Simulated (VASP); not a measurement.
The system is bilayer of blue phosphorene.

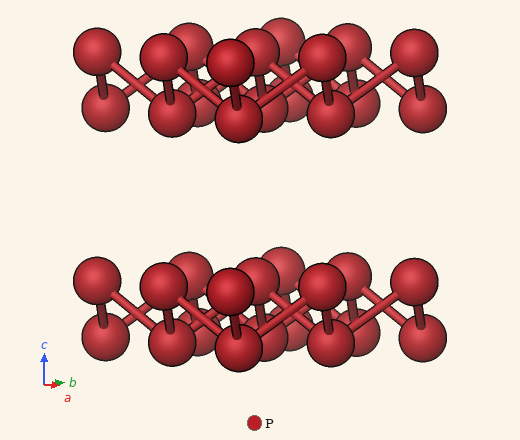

The structure (phosphorus red). 3×3×1 cells are drawn.

The cell holds 4 atoms: 4 P. Cell: a = 3.260 Å, b = 3.260 Å, c = 22.538 Å, α = 90.0°, β = 90.0°, γ = 120.0°. Vacuum lies along c.

```xyz
4
Lattice="3.2598 0.0000 0.0000 -1.6299 2.8230 0.0000 0.0000 0.0000 22.5377" Properties=species:S:1:pos:R:3
P     0.0000    1.8820    8.3129
P     1.6299    0.9410    9.5328
P     0.0000    1.8820   13.0049
P     1.6299    0.9410   14.2248
```

Method: r2SCAN with rVV10; plane waves and PAW (P) (VASP 6.6.1). Run with PAW datasets (P), PAW release PBE 64, 12×12×1 k-mesh, ENCUT 350 eV, ISMEAR 0, SIGMA 0.03 eV. All runs are without spin polarisation. The bilayer keeps the monolayer's lattice, and only high-symmetry stackings were tried. Semilocal gaps are too small.

Question: Predict the electronic bands.

The 20 valence electrons fill 10 bands exactly, which allows a gap. On this path the gap is indirect, 1.46 eV, with the valence top between K and Γ and the conduction bottom between Γ and M. The least direct gap is 1.99 eV.

Electronic bands along the path, in eV, zero at the valence-band top; v1 is the highest filled band, c1 the lowest empty one:

```
point     v4     v3     v2     v1    c1    c2    c3    c4
    Γ  -0.78  -0.76  -0.76  -0.14  3.65  3.65  3.66  3.66
    M  -3.09  -3.05  -2.13  -1.77  1.64  1.75  2.98  3.82
    K  -2.55  -2.55  -2.15  -2.15  1.56  2.18  4.97  4.97
    Γ  -0.78  -0.76  -0.76  -0.14  3.65  3.65  3.66  3.66
```

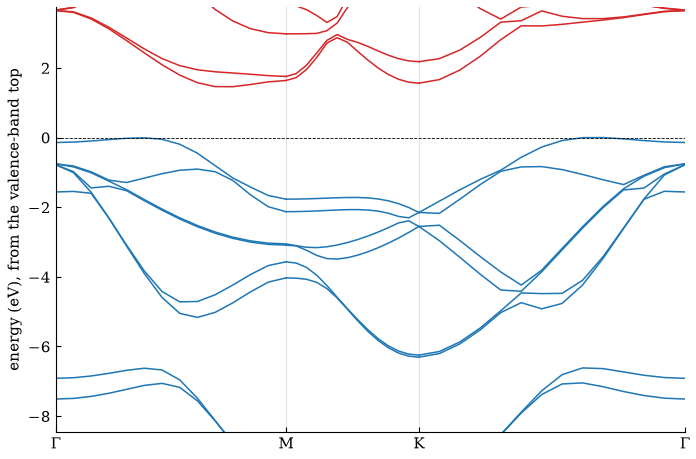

Electronic bands along the path; lines of filled and empty bands in two colours.

Wall times in the study that this comes from, which may hold more runs than are used here (VASP, r2SCAN+rVV10, P, k-mesh 12×12×1, cutoff 350 eV), all on 4 MPI ranks of Intel Xeon 6975P-C (Granite Rapids), shared host:

| run | atoms | runs | wall time |
| --- | --- | --- | --- |
| cell relaxation | 2 | 2 | 34 to 74 s each |
| SCF and bands | 2 | 1 | 19 s |
| SCF | 2 | 2 | 35 s each |
| SCF | 4 | 5 | 30 to 32 s each |
| relaxation of atoms | 4 | 1 | 4.5 min |
| SCF and bands | 4 | 1 | 37 s |

[Lines on the potential files, build, host, timing and source positions are cut from VASP's logs without a mark.]

[Logs are printed without paths, hosts, clocks, repeated set-up lines and the standing remarks that a program may print on its own settings, such as how far it seeks lower states.]

[Hosts, paths, dates, database ids (printed as entryN), source tags and the programs' standing remarks are cut or masked in the printed files.]

[Runs that stopped without an error message from VASP are left out.]

[In band tables of VASP the shares of atoms and orbitals are scaled to a sum of 1 inside the atoms' spheres.]
